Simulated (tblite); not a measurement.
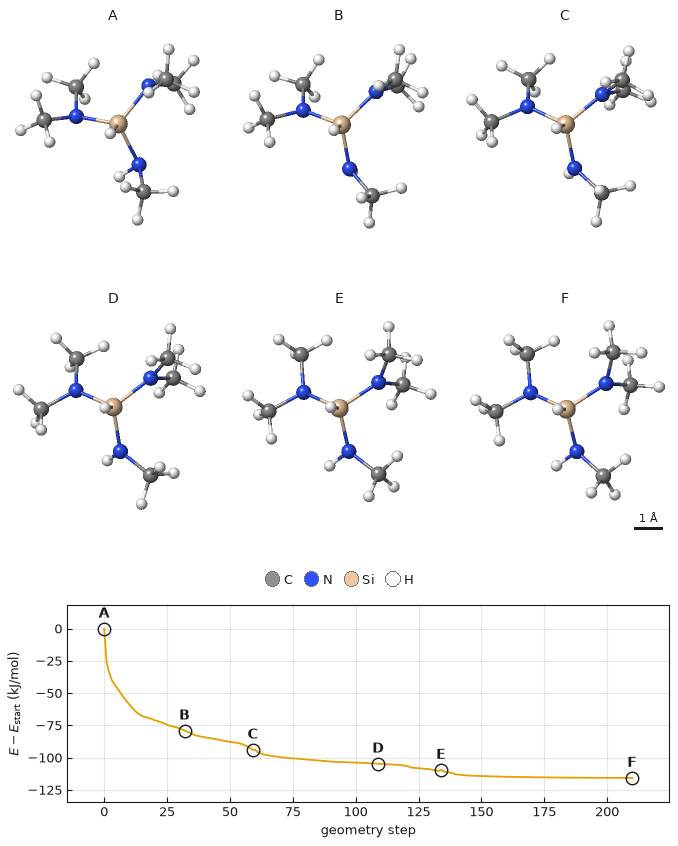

Frames of a relaxation of C5H17N3Si, marked on the history of the run. A ball-and-stick model, seen from a free direction.

These are results of tblite, GFN2-xTB geometry optimisation, gas phase, not measurements. 

Describe the path.

Answer. The atom that moves furthest after the best rigid fit is an H atom (1.96 Å). By element the largest moves are H 1.96 Å, C 1.00 Å, N 0.62 Å, Si 0.33 Å. Near-neighbour distances that change, for instance: N–Si 1.794 → 1.720 Å, N–Si 1.771 → 1.718 Å, H–N 1.059 → 1.007 Å, C–H 1.126 → 1.098 Å. Bond angles that change, for instance: C–N–Si 109.3° → 122.1°, Si–N–H 107.0° → 117.9°, N–Si–H 104.9° → 114.8°. Among other motions, groups turn about C–N by about 70°, N–Si by about 55°. Over 210 geometry steps the energy falls by 115.7 kJ/mol. Cost: 1.9 s on 1 thread of Arm Neoverse V2 (shared host). From step 0 to 32: an N atom moves most (0.66 Å), energy −79.0 kJ/mol. From step 32 to 59: an H atom moves most (0.70 Å), energy −14.8 kJ/mol. From step 59 to 109: an H atom moves most (0.72 Å), energy −10.8 kJ/mol. From step 109 to 134: an H atom moves most (0.71 Å), energy −4.87 kJ/mol. From step 134 to 210: an H atom moves most (0.42 Å), energy −6.19 kJ/mol.

```json
{"step": "0", "E − E(0), kJ/mol": "0.00"}
{"step": "1", "E − E(0), kJ/mol": "-26.72"}
{"step": "2", "E − E(0), kJ/mol": "-33.76"}
{"step": "3", "E − E(0), kJ/mol": "-39.71"}
{"step": "4", "E − E(0), kJ/mol": "-42.83"}
{"step": "5", "E − E(0), kJ/mol": "-45.48"}
{"step": "6", "E − E(0), kJ/mol": "-48.24"}
{"step": "7", "E − E(0), kJ/mol": "-51.25"}
{"step": "8", "E − E(0), kJ/mol": "-53.92"}
{"step": "9", "E − E(0), kJ/mol": "-56.37"}
{"step": "10", "E − E(0), kJ/mol": "-58.73"}
{"step": "21", "E − E(0), kJ/mol": "-71.38"}
{"step": "31", "E − E(0), kJ/mol": "-78.16"}
{"step": "42", "E − E(0), kJ/mol": "-84.85"}
{"step": "52", "E − E(0), kJ/mol": "-88.29"}
{"step": "63", "E − E(0), kJ/mol": "-97.27"}
{"step": "73", "E − E(0), kJ/mol": "-100.25"}
{"step": "84", "E − E(0), kJ/mol": "-102.01"}
{"step": "94", "E − E(0), kJ/mol": "-103.40"}
{"step": "105", "E − E(0), kJ/mol": "-104.19"}
{"step": "115", "E − E(0), kJ/mol": "-105.37"}
{"step": "126", "E − E(0), kJ/mol": "-108.32"}
{"step": "136", "E − E(0), kJ/mol": "-110.81"}
{"step": "147", "E − E(0), kJ/mol": "-114.05"}
{"step": "157", "E − E(0), kJ/mol": "-114.72"}
{"step": "168", "E − E(0), kJ/mol": "-115.06"}
{"step": "178", "E − E(0), kJ/mol": "-115.34"}
{"step": "189", "E − E(0), kJ/mol": "-115.54"}
{"step": "199", "E − E(0), kJ/mol": "-115.60"}
{"step": "210", "E − E(0), kJ/mol": "-115.70"}
```
